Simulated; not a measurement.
Nudged elastic band, with input and output: CH6BFO

CH6BFO, computed with RHF/def2-SVP.

It belongs to a series of runs on one base structure; here: band between the two ends. Figures and captions count atoms from 1; the log counts them from 0 in places.

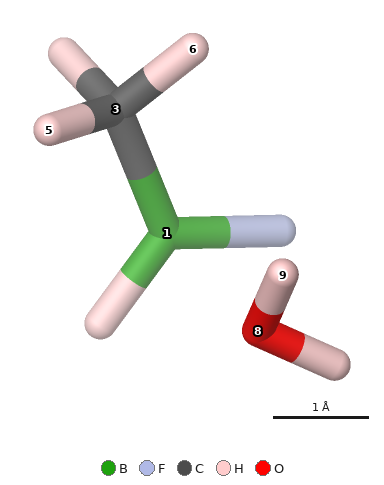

The starting structure (stick view, seen at an oblique angle; atoms are numbered from 1 in the order of the input). Bond lengths as drawn: B–C 1.58 Å, B–F 1.34 Å, B–H 1.20 Å, C–H 1.09 to 1.10 Å and H–O 0.95 Å.

The input
```yaml
crystal:
  periodic: [false, false, false]
  atoms:
    - { symbol: B, position_ang: [0.052734, -0.275382, 0.014303] }
    - { symbol: F, position_ang: [0.064971, -0.800422, 1.242116] }
    - { symbol: C, position_ang: [1.415584, -0.1192, -0.76189] }
    - { symbol: H, position_ang: [1.602965, -1.048405, -1.31266] }
    - { symbol: H, position_ang: [1.379368, 0.685195, -1.498962] }
    - { symbol: H, position_ang: [2.264713, 0.038767, -0.092773] }
    - { symbol: H, position_ang: [-1.019167, -0.18599, -0.517299] }
    - { symbol: O, position_ang: [-0.065552, 1.907925, 0.92399] }
    - { symbol: H, position_ang: [0.763996, 2.351515, 1.029998] }
    - { symbol: H, position_ang: [-0.384611, 1.742497, 1.800777] }
basis:
  gaussian: { orbitals: def2-SVP }
hamiltonian:
  xc: hf
neb:
  order_check: false
  images: 5
  f_tol: 0.03
  max_iterations: 60
  final_atoms:
    - { symbol: B, position_ang: [0.40289063, 0.17139084, -0.17188328] }
    - { symbol: F, position_ang: [-1.73482204, 0.97525217, 2.63598318] }
    - { symbol: C, position_ang: [1.63089252, 0.09904368, -1.15928629] }
    - { symbol: H, position_ang: [1.97701904, -0.93640731, -1.23562421] }
    - { symbol: H, position_ang: [1.31359718, 0.38727052, -2.16586758] }
    - { symbol: H, position_ang: [2.48105191, 0.72422182, -0.87424657] }
    - { symbol: H, position_ang: [-0.60578307, -0.44641511, -0.37278543] }
    - { symbol: O, position_ang: [0.40978219, 0.92643717, 0.95772334] }
    - { symbol: H, position_ang: [1.20373149, 1.41456001, 1.11858982] }
    - { symbol: H, position_ang: [-1.00335884, 0.98114621, 2.09499701] }
  initial_path:
    images:
      - { positions_ang: [[0.052734, -0.275382, 0.014303], [0.064971, -0.800422, 1.242116], [1.415584, -0.1192, -0.76189], [1.602965, -1.048405, -1.31266], [1.379368, 0.685195, -1.498962], [2.264713, 0.038767, -0.092773], [-1.019167, -0.18599, -0.517299], [-0.065552, 1.907925, 0.92399], [0.763996, 2.351515, 1.029998], [-0.384611, 1.742497, 1.800777]] }
      - { positions_ang: [[0.03092802, -0.17653257, 0.00546862], [0.02891192, -0.52771632, 1.3805831], [1.40588936, -0.08762718, -0.77021115], [1.62973919, -1.05925983, -1.19305779], [1.34800845, 0.62010117, -1.58770786], [2.23082778, 0.18777659, -0.12174768], [-1.02329055, -0.10479699, -0.55348256], [-0.00727416, 1.81777712, 0.79355362], [0.67322768, 2.11771777, 1.17581684], [-0.24196671, 1.50906023, 1.69838485]] }
      - { positions_ang: [[0.00912205, -0.07768313, -0.00336576], [-0.00714715, -0.25501063, 1.51905021], [1.39619472, -0.05605435, -0.77853229], [1.65651339, -1.07011467, -1.07345558], [1.3166489, 0.55500734, -1.67645371], [2.19694257, 0.33678618, -0.15072237], [-1.02741409, -0.02360398, -0.58966611], [0.05100368, 1.72762923, 0.66311724], [0.58245937, 1.88392054, 1.32163569], [-0.09932241, 1.27562347, 1.59599269]] }
      - { positions_ang: [[-0.01268393, 0.0211663, -0.01220014], [-0.04320623, 0.01769505, 1.65751731], [1.38650008, -0.02448153, -0.78685344], [1.68328758, -1.0809695, -0.95385337], [1.28528934, 0.48991351, -1.76519957], [2.16305735, 0.48579578, -0.17969705], [-1.03153764, 0.05758904, -0.62584967], [0.10928151, 1.63748135, 0.53268086], [0.49169105, 1.6501233, 1.46745453], [0.04332188, 1.0421867, 1.49360054]] }
      - { positions_ang: [[0.12584092, 0.07124115, -0.06542785], [-0.60707817, 0.33688076, 1.9836726], [1.46796423, 0.01669354, -0.91099772], [1.78119807, -1.03278211, -1.04777699], [1.29472529, 0.45569918, -1.89875557], [2.26905554, 0.56527112, -0.41121356], [-0.88961945, -0.11041235, -0.54149492], [0.20944841, 1.40046662, 0.67436169], [0.72903786, 1.57160221, 1.3511663], [-0.30557169, 1.02183987, 1.69406603]] }
      - { positions_ang: [[0.26436577, 0.12131599, -0.11865556], [-1.1709501, 0.65606646, 2.30982789], [1.54942837, 0.05786861, -1.035142], [1.87910855, -0.98459471, -1.1417006], [1.30416123, 0.42148485, -2.03231158], [2.37505372, 0.64474647, -0.64273006], [-0.74770126, -0.27841373, -0.45714018], [0.3096153, 1.1634519, 0.81604251], [0.96638467, 1.49308111, 1.23487806], [-0.65446527, 1.00149304, 1.89453152]] }
      - { positions_ang: [[0.40289063, 0.17139084, -0.17188328], [-1.73482204, 0.97525217, 2.63598318], [1.63089252, 0.09904368, -1.15928629], [1.97701904, -0.93640731, -1.23562421], [1.31359718, 0.38727052, -2.16586758], [2.48105191, 0.72422182, -0.87424657], [-0.60578307, -0.44641511, -0.37278543], [0.40978219, 0.92643717, 0.95772334], [1.20373149, 1.41456001, 1.11858982], [-1.00335884, 0.98114621, 2.09499701]] }
```

Launched with:
```bash
dft run input.yaml --threads 1 --pin off --max-ram 2048MiB --backend cpu --events-out ev --progress --plain --runs-dir out
```

Log
```
Engine: dft, x86_64-unknown-linux-gnu
Functional definition: HF
  exchange = exact_x
  correlation = 0
936 factors; integrals over basis functions are off by at most 5.0e-4 eV
mean field evaluation 1: about -6533.3858 eV, gradient 3.9e1 eV
mean field evaluation 2: about -6533.5006 eV, gradient 3.9e1 eV
mean field evaluation 4: about -6536.7641 eV, gradient 3.2e0 eV
mean field evaluation 8: about -6536.8052 eV, gradient 1.7e-4 eV
mean field -6536.80515957 eV, -240.2231588085 hartree, gradient 3.3e-5 eV, S^2 0.000000; 0 other end points of the search recorded, 0 dependent functions left out
the calculation of the forces begins
reference -6536.80515957 eV, -240.2231588085 hartree; 17, 17 occupied and 69, 69 virtual orbitals, 936 factors
933 factors; integrals over basis functions are off by at most 1.1e-3 eV
mean field evaluation 16: about -6536.7408 eV, gradient 9.3e-1 eV
mean field -6536.74998038 eV, -240.2211310106 hartree, gradient 3.6e-5 eV, S^2 0.000000; 0 other end points of the search recorded, 0 dependent functions left out
[... from here on the field's lines of each further geometry are left out, up to the last ...]
NEB iter   1: max|band force component| = 1.492e1 eV/Å  barrier→ = 6.3890 eV  barrier← = 6.3338 eV  Δτ_max = 0.1987 Å  (243 SCF iters)
NEB iter   2: max|band force component| = 3.840e0 eV/Å  barrier→ = 3.9631 eV  barrier← = 3.9080 eV  Δτ_max = 0.1998 Å  (178 SCF iters)
NEB iter   3: max|band force component| = 2.863e0 eV/Å  barrier→ = 2.8279 eV  barrier← = 2.7727 eV  Δτ_max = 0.1994 Å  (161 SCF iters)
NEB iter   4: max|band force component| = 2.630e0 eV/Å  barrier→ = 1.7747 eV  barrier← = 1.7195 eV  Δτ_max = 0.1993 Å  (169 SCF iters)
NEB iter   5: max|band force component| = 2.421e0 eV/Å  barrier→ = 1.5666 eV  barrier← = 1.5114 eV  Δτ_max = 0.1409 Å  (171 SCF iters)
NEB iter   6: max|band force component| = 1.787e0 eV/Å  barrier→ = 1.5495 eV  barrier← = 1.4944 eV  Δτ_max = 0.2000 Å  (165 SCF iters)
NEB iter   7: max|band force component| = 1.403e0 eV/Å  barrier→ = 1.3201 eV  barrier← = 1.2650 eV  Δτ_max = 0.1970 Å  (170 SCF iters)
NEB iter   8: max|band force component| = 1.509e0 eV/Å  barrier→ = 1.0593 eV  barrier← = 1.0042 eV  Δτ_max = 0.1001 Å  (169 SCF iters)
NEB iter   9: max|band force component| = 9.615e-1 eV/Å  barrier→ = 0.9872 eV  barrier← = 0.9321 eV  Δτ_max = 0.1000 Å  (169 SCF iters)
NEB iter  10: max|band force component| = 1.392e0 eV/Å  barrier→ = 0.8417 eV  barrier← = 0.7865 eV  CI = image 2  Δτ_max = 0.1991 Å  (167 SCF iters)
NEB iter  11: max|band force component| = 1.502e0 eV/Å  barrier→ = 1.2221 eV  barrier← = 1.1669 eV  CI = image 2  Δτ_max = 0.1975 Å  (162 SCF iters)
NEB iter  12: max|band force component| = 1.041e0 eV/Å  barrier→ = 1.4807 eV  barrier← = 1.4255 eV  CI = image 2  Δτ_max = 0.1010 Å  (168 SCF iters)
NEB iter  13: max|band force component| = 6.060e-1 eV/Å  barrier→ = 1.4467 eV  barrier← = 1.3915 eV  CI = image 2  Δτ_max = 0.1010 Å  (165 SCF iters)
NEB iter  14: max|band force component| = 6.576e-1 eV/Å  barrier→ = 1.4186 eV  barrier← = 1.3634 eV  CI = image 2  Δτ_max = 0.0503 Å  (168 SCF iters)
NEB iter  15: max|band force component| = 2.934e-1 eV/Å  barrier→ = 1.4106 eV  barrier← = 1.3554 eV  CI = image 2  Δτ_max = 0.1001 Å  (167 SCF iters)
NEB iter  16: max|band force component| = 1.625e-1 eV/Å  barrier→ = 1.3950 eV  barrier← = 1.3398 eV  CI = image 2  Δτ_max = 0.1000 Å  (163 SCF iters)
NEB iter  17: max|band force component| = 1.636e-1 eV/Å  barrier→ = 1.3839 eV  barrier← = 1.3287 eV  CI = image 2  Δτ_max = 0.1000 Å  (163 SCF iters)
NEB iter  18: max|band force component| = 4.214e-1 eV/Å  barrier→ = 1.3767 eV  barrier← = 1.3215 eV  CI = image 2  Δτ_max = 0.0503 Å  (164 SCF iters)
NEB iter  19: max|band force component| = 3.226e-1 eV/Å  barrier→ = 1.3746 eV  barrier← = 1.3194 eV  CI = image 2  Δτ_max = 0.0500 Å  (166 SCF iters)
NEB iter  20: max|band force component| = 1.408e-1 eV/Å  barrier→ = 1.3739 eV  barrier← = 1.3187 eV  CI = image 2  Δτ_max = 0.1003 Å  (165 SCF iters)
NEB iter  21: max|band force component| = 3.541e-1 eV/Å  barrier→ = 1.3737 eV  barrier← = 1.3186 eV  CI = image 2  Δτ_max = 0.0500 Å  (166 SCF iters)
NEB iter  22: max|band force component| = 1.360e-1 eV/Å  barrier→ = 1.3737 eV  barrier← = 1.3185 eV  CI = image 2  Δτ_max = 0.1002 Å  (167 SCF iters)
NEB iter  23: max|band force component| = 5.546e-2 eV/Å  barrier→ = 1.3736 eV  barrier← = 1.3184 eV  CI = image 2  Δτ_max = 0.1512 Å  (166 SCF iters)
NEB iter  24: max|band force component| = 7.829e-2 eV/Å  barrier→ = 1.3736 eV  barrier← = 1.3184 eV  CI = image 2  Δτ_max = 0.0759 Å  (166 SCF iters)
NEB iter  25: max|band force component| = 6.629e-2 eV/Å  barrier→ = 1.3736 eV  barrier← = 1.3184 eV  CI = image 2  Δτ_max = 0.0759 Å  (165 SCF iters)
NEB iter  26: max|band force component| = 5.377e-2 eV/Å  barrier→ = 1.3736 eV  barrier← = 1.3184 eV  CI = image 2  Δτ_max = 0.0759 Å  (167 SCF iters)
NEB iter  27: max|band force component| = 1.539e-1 eV/Å  barrier→ = 1.3736 eV  barrier← = 1.3184 eV  CI = image 2  Δτ_max = 0.0381 Å  (166 SCF iters)
NEB iter  28: max|band force component| = 3.045e-1 eV/Å  barrier→ = 1.3736 eV  barrier← = 1.3184 eV  CI = image 2  Δτ_max = 0.0190 Å  (166 SCF iters)
NEB iter  29: max|band force component| = 7.978e-2 eV/Å  barrier→ = 1.3736 eV  barrier← = 1.3184 eV  CI = image 2  Δτ_max = 0.0379 Å  (167 SCF iters)
NEB iter  30: max|band force component| = 3.223e-2 eV/Å  barrier→ = 1.3736 eV  barrier← = 1.3184 eV  CI = image 2  Δτ_max = 0.0759 Å  (168 SCF iters)
NEB iter  31: max|band force component| = 3.777e-2 eV/Å  barrier→ = 1.3736 eV  barrier← = 1.3184 eV  CI = image 2  Δτ_max = 0.0379 Å  (165 SCF iters)
NEB iter  32: max|band force component| = 3.840e-2 eV/Å  barrier→ = 1.3736 eV  barrier← = 1.3184 eV  CI = image 2  Δτ_max = 0.0189 Å  (167 SCF iters)
NEB iter  33: max|band force component| = 3.363e-2 eV/Å  barrier→ = 1.3736 eV  barrier← = 1.3184 eV  CI = image 2  Δτ_max = 0.0189 Å  (168 SCF iters)
NEB iter  34: max|band force component| = 3.353e-2 eV/Å  barrier→ = 1.3736 eV  barrier← = 1.3184 eV  CI = image 2  Δτ_max = 0.0379 Å  (168 SCF iters)
NEB iter  35: max|band force component| = 3.300e-2 eV/Å  barrier→ = 1.3736 eV  barrier← = 1.3184 eV  CI = image 2  Δτ_max = 0.0379 Å  (165 SCF iters)
NEB iter  36: max|band force component| = 1.466e-1 eV/Å  barrier→ = 1.3736 eV  barrier← = 1.3184 eV  CI = image 2  Δτ_max = 0.0189 Å  (166 SCF iters)
NEB iter  37: max|band force component| = 1.344e-1 eV/Å  barrier→ = 1.3736 eV  barrier← = 1.3184 eV  CI = image 2  Δτ_max = 0.0189 Å  (169 SCF iters)
NEB iter  38: max|band force component| = 3.125e-2 eV/Å  barrier→ = 1.3736 eV  barrier← = 1.3184 eV  CI = image 2  Δτ_max = 0.0379 Å  (171 SCF iters)
the calculation of the forces begins
reference -6536.71871773 eV, -240.2199821294 hartree; 17, 17 occupied and 69, 69 virtual orbitals, 933 factors
936 factors; integrals over basis functions are off by at most 1.8e-3 eV
mean field -6535.43154439 eV, -240.1726793819 hartree, gradient 6.8e-5 eV, S^2 0.000000; 1 other end points of the search recorded, 0 dependent functions left out
the calculation of the forces begins
reference -6535.43154439 eV, -240.1726793819 hartree; 17, 17 occupied and 69, 69 virtual orbitals, 936 factors
NEB iter  39: max|band force component| = 2.621e-2 eV/Å  barrier→ = 1.3736 eV  barrier← = 1.3184 eV  CI = image 2  Δτ_max = 0.0000 Å  (383 SCF iters)
```

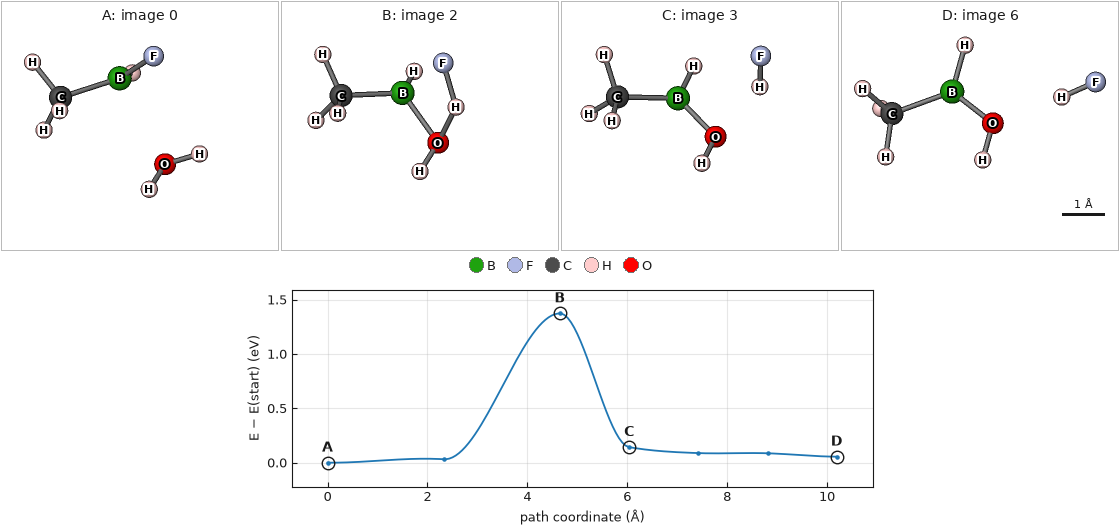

Images of the last band (counted from 0; ball-and-stick, seen at a tilt) above the energy along the path; the line is a cubic interpolation that uses the forces. The highest image is number 2, 1.374 eV above the start and 1.318 eV above the end (the climbing image); the end lies 0.055 eV above the start. The path is 10.20 Å long. The band converged in 39 iterations.

```
Total energy: -6535.43154439 eV, -240.1726793819 hartree
Atom 0 at     0.030529     0.565926    -0.087513 Å, force     0.000027     0.000034    -0.000052 eV/Å
Atom 1 at    -0.512094    -0.573536     1.032649 Å, force    -0.000029    -0.000079     0.000018 eV/Å
Atom 2 at     1.390534     0.082800    -0.733847 Å, force    -0.000004     0.000002     0.000006 eV/Å
Atom 3 at     2.137179    -0.215180     0.008755 Å, force    -0.000001     0.000002    -0.000001 eV/Å
Atom 4 at     1.222333    -0.768661    -1.396217 Å, force    -0.000002    -0.000001     0.000002 eV/Å
Atom 5 at     1.820148     0.883464    -1.344490 Å, force    -0.000002    -0.000001    -0.000001 eV/Å
Atom 6 at    -0.925557     0.840744    -0.750037 Å, force     0.000001    -0.000000     0.000006 eV/Å
Atom 7 at     0.145785     1.447141     1.140379 Å, force    -0.000009    -0.000006     0.000007 eV/Å
Atom 8 at     1.035230     1.638116     1.402732 Å, force     0.000000    -0.000004     0.000004 eV/Å
Atom 9 at    -0.269087     0.395686     1.555189 Å, force     0.000017     0.000053     0.000012 eV/Å
Dipole moment:     0.445029     0.262815     0.230112 e Å
this run last wrote the band of iteration 39 to [file]
```

The last band as extended XYZ (Å, eV, eV/Å)
```
10
Properties=species:S:1:pos:R:3:forces:R:3 image=0 energy=-6536.80516
B     0.0527   -0.2754    0.0143    0.0068  -0.0056   0.0106
F     0.0650   -0.8004    1.2421   -0.0018   0.0047  -0.0182
C     1.4156   -0.1192   -0.7619    0.0005   0.0068   0.0023
H     1.6030   -1.0484   -1.3127   -0.0028  -0.0007   0.0017
H     1.3794    0.6852   -1.4990   -0.0007  -0.0031   0.0027
H     2.2647    0.0388   -0.0928   -0.0026  -0.0013  -0.0021
H    -1.0192   -0.1860   -0.5173    0.0008  -0.0023   0.0042
O    -0.0656    1.9079    0.9240    0.0105   0.0081   0.0290
H     0.7640    2.3515    1.0300   -0.0188  -0.0118  -0.0020
H    -0.3846    1.7425    1.8008    0.0084   0.0052  -0.0283
10
Properties=species:S:1:pos:R:3:forces:R:3 image=1 energy=-6536.77370
B    -0.0092   -0.2318   -0.1964    0.0040   0.0114   0.0067
F    -0.1540   -0.9386    0.9182   -0.0011   0.0088   0.0032
C     1.3925   -0.1665   -0.9110   -0.0031   0.0018   0.0023
H     2.1314   -0.8273   -0.4533    0.0041   0.0170   0.0092
H     1.2985   -0.4208   -1.9705   -0.0038  -0.0120   0.0102
H     1.7672    0.8599   -0.8695   -0.0051   0.0050  -0.0147
H    -1.0118    0.2252   -0.6728    0.0010   0.0100   0.0022
O     0.1984    1.9454    1.2800    0.0005  -0.0075  -0.0188
H     0.9784    2.0093    1.8114   -0.0046  -0.0238   0.0096
H    -0.5165    1.8418    1.8914    0.0081  -0.0109  -0.0100
10
Properties=species:S:1:pos:R:3:forces:R:3 image=2 energy=-6535.43154
B     0.0305    0.5659   -0.0875    0.0000   0.0000  -0.0001
F    -0.5121   -0.5735    1.0326    0.0000  -0.0001   0.0000
C     1.3905    0.0828   -0.7338    0.0000   0.0000   0.0000
H     2.1372   -0.2152    0.0088    0.0000   0.0000   0.0000
H     1.2223   -0.7687   -1.3962    0.0000   0.0000   0.0000
H     1.8201    0.8835   -1.3445    0.0000   0.0000   0.0000
H    -0.9256    0.8407   -0.7500    0.0000   0.0000   0.0000
O     0.1458    1.4471    1.1404    0.0000   0.0000   0.0000
H     1.0352    1.6381    1.4027    0.0000   0.0000   0.0000
H    -0.2691    0.3957    1.5552    0.0000   0.0001   0.0000
10
Properties=species:S:1:pos:R:3:forces:R:3 image=3 energy=-6536.66231
B     0.2268    0.8245   -0.2839    0.0156   0.0244  -0.0092
F    -0.9283   -0.6946    1.9727   -0.0345  -0.0085   0.0649
C     1.5163    0.1494   -0.8876    0.0103   0.0099  -0.0130
H     2.3257    0.0168   -0.1647    0.0134   0.0154  -0.0141
H     1.2780   -0.8231   -1.3235    0.0042   0.0023  -0.0002
H     1.8934    0.7734   -1.7054    0.0098  -0.0037  -0.0238
H    -0.8335    0.7965   -0.8434    0.0080   0.0023  -0.0076
O     0.2423    1.5013    0.8990    0.0084  -0.0020  -0.0184
H     1.0956    1.5649    1.3025    0.0045  -0.0143   0.0005
H    -0.7413    0.1875    1.8620   -0.0396  -0.0258   0.0209
10
Properties=species:S:1:pos:R:3:forces:R:3 image=4 energy=-6536.71707
B     0.3228    0.6278   -0.3030    0.0004   0.0010   0.0035
F    -1.5236    0.0445    2.5514   -0.0133   0.0141   0.0080
C     1.5973    0.1279   -1.0863   -0.0088  -0.0087   0.0035
H     2.4505   -0.0941   -0.4395    0.0242   0.0277  -0.0226
H     1.3715   -0.7604   -1.6796    0.0034  -0.0050  -0.0039
H     1.9044    0.9048   -1.7960    0.0018  -0.0029   0.0012
H    -0.7750    0.6141   -0.7860   -0.0003   0.0004  -0.0016
O     0.3969    1.1286    0.9597    0.0010  -0.0142   0.0013
H     1.2662    1.1543    1.3320   -0.0002  -0.0157   0.0053
H    -0.9361    0.5492    2.0749   -0.0083   0.0033   0.0053
10
Properties=species:S:1:pos:R:3:forces:R:3 image=5 energy=-6536.71872
B     0.3263    0.3865   -0.2759    0.0020  -0.0001   0.0033
F    -1.6722    0.6799    2.6644    0.0000   0.0100   0.0011
C     1.6023    0.1072   -1.1660   -0.0035   0.0065  -0.0011
H     2.2357   -0.6452   -0.6821   -0.0019  -0.0025  -0.0032
H     1.3546   -0.2577   -2.1622    0.0030   0.0041  -0.0050
H     2.2127    1.0100   -1.2752    0.0014   0.0021   0.0044
H    -0.7956    0.1448   -0.6232    0.0007  -0.0129   0.0019
O     0.4424    0.9227    0.9694   -0.0011  -0.0026  -0.0015
H     1.3228    1.1211    1.2529    0.0007  -0.0048   0.0009
H    -0.9541    0.8271    2.1254   -0.0014   0.0002  -0.0007
10
Properties=species:S:1:pos:R:3:forces:R:3 image=6 energy=-6536.74998
B     0.4029    0.1714   -0.1719    0.0035  -0.0015  -0.0033
F    -1.7348    0.9753    2.6360   -0.0005   0.0000   0.0006
C     1.6309    0.0990   -1.1593   -0.0033   0.0023   0.0048
H     1.9770   -0.9364   -1.2356   -0.0001  -0.0007  -0.0015
H     1.3136    0.3873   -2.1659    0.0004   0.0005  -0.0006
H     2.4811    0.7242   -0.8742    0.0000  -0.0005   0.0004
H    -0.6058   -0.4464   -0.3728   -0.0004   0.0000   0.0021
O     0.4098    0.9264    0.9577    0.0006   0.0000  -0.0007
H     1.2037    1.4146    1.1186   -0.0003  -0.0003  -0.0007
H    -1.0034    0.9811    2.0950    0.0000   0.0004  -0.0011
```

Summary

- outcome: converged
- highest image above the start: 1.374 eV
- highest image above the end: 1.318 eV
- hardware: 1 thread of Intel Xeon (Granite Rapids), 32 GiB of memory available, shared host
- wall time: 2.7 min
- peak memory: 0.16 GiB

Remarks

Whether the highest image is a saddle point, and of what order, was not checked.
